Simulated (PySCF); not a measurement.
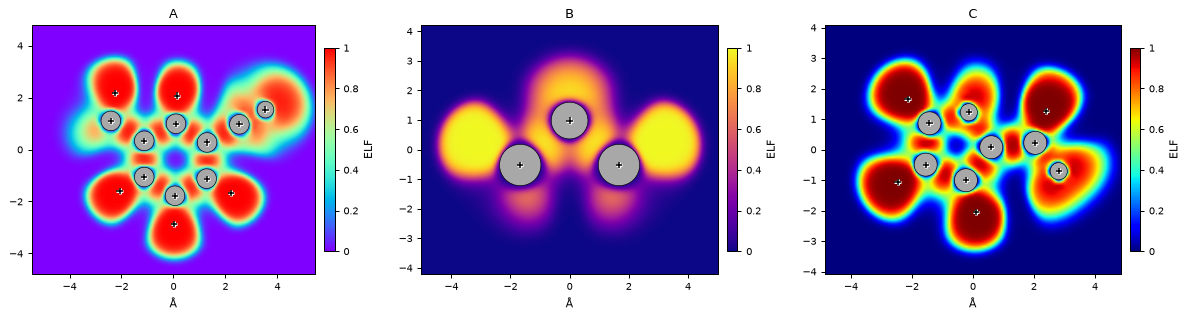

The ELF of 3 systems, each on a plane through atoms (crosses mark nuclei in the plane; grey discs cover the cores).

The calculation used PBE0/pcSseg-2, SCF density, gas phase, non-relativistic in PySCF.

System 1: C₈H₇N (meta-Tolunitrile), the plane of atoms C4, C5 and H15. Geometry: PBE0-D3(BJ)/def2-TZVP.

```yaml
atoms:
  - { symbol: C, position_ang: [-2.3030, -0.6687, 0.2040] }
  - { symbol: C, position_ang: [-0.9159, -0.1210, 0.0676] }
  - { symbol: C, position_ang: [-0.7061, 1.2405, -0.1480] }
  - { symbol: C, position_ang: [0.5712, 1.7571, -0.2914] }
  - { symbol: C, position_ang: [1.6742, 0.9239, -0.2197] }
  - { symbol: C, position_ang: [1.4801, -0.4377, -0.0016] }
  - { symbol: C, position_ang: [2.6030, -1.3147, 0.0801] }
  - { symbol: N, position_ang: [3.5090, -2.0225, 0.1497] }
  - { symbol: C, position_ang: [0.1913, -0.9530, 0.1405] }
  - { symbol: H, position_ang: [-2.2896, -1.7079, 0.5337] }
  - { symbol: H, position_ang: [-2.8855, -0.0903, 0.9244] }
  - { symbol: H, position_ang: [-2.8333, -0.6273, -0.7514] }
  - { symbol: H, position_ang: [-1.5616, 1.9056, -0.2034] }
  - { symbol: H, position_ang: [0.7095, 2.8187, -0.4577] }
  - { symbol: H, position_ang: [2.6780, 1.3142, -0.3275] }
  - { symbol: H, position_ang: [0.0634, -2.0157, 0.3107] }
```

System 2: C₅H₄O₂, the molecular plane. Geometry: PBE0-D3(BJ)/def2-TZVP.

```xyz
11

O    -2.6615    0.9450    0.6591
C    -1.9661   -0.0398    0.5969
C    -0.5791   -0.0237    0.1765
C     0.2651    0.9721   -0.2213
C     1.5056    0.3534   -0.5039
C     1.3259   -0.9734   -0.2582
O     0.0748   -1.2179    0.1530
H    -2.3495   -1.0455    0.8634
H     0.0056    2.0159   -0.2942
H     2.4142    0.8226   -0.8450
H     1.9789   -1.8279   -0.3311
```

System 3: H₉PSi₃ ((SiH3)3P), the plane of atoms Si3, P2 and Si4. Geometry: PBE0-D3(BJ)/def2-TZVP.

```xyz
13

Si   -0.6478    1.6333   -0.6385
P     0.2840   -0.3491   -1.1328
Si    1.8432   -0.2835    0.4819
Si   -1.1916   -1.5938    0.0141
H     0.2811    2.7089   -1.0725
H    -0.9264    1.7927    0.8148
H    -1.9241    1.7516   -1.3904
H     2.8672    0.7245    0.1030
H     2.4806   -1.6228    0.5728
H     1.2805    0.0753    1.8120
H    -0.6727   -2.9843    0.0888
H    -2.4819   -1.5881   -0.7230
H    -1.4221   -1.0886    1.3948
```

Q: Match each panel to its system.

A: Panel A is system 1, C₈H₇N: the plane holds C, N and H. C–N (1.15 Å): the ELF peaks at about 0.85 between the atoms: a short, multiple covalent bond. Panel B is system 3, H₉PSi₃: the plane holds P and Si. Si–P (2.25 Å): the ELF peaks at about 0.95 between the atoms: localised, covalent bonding. Panel C is system 2, C₅H₄O₂: the plane holds O, C and H. C–O (1.21 Å): the ELF peaks at about 0.85 between the atoms; a short, multiple covalent bond.

Run times: 3 timed runs behind this (PBE0/pcSseg-2 NMR shielding; inputs of 11 to 16 atoms) took 66 s to 3.5 min of wall time each, on 2 threads of AMD EPYC or Intel Xeon at 2.5 GHz. The hosts were shared, so the times are rough.
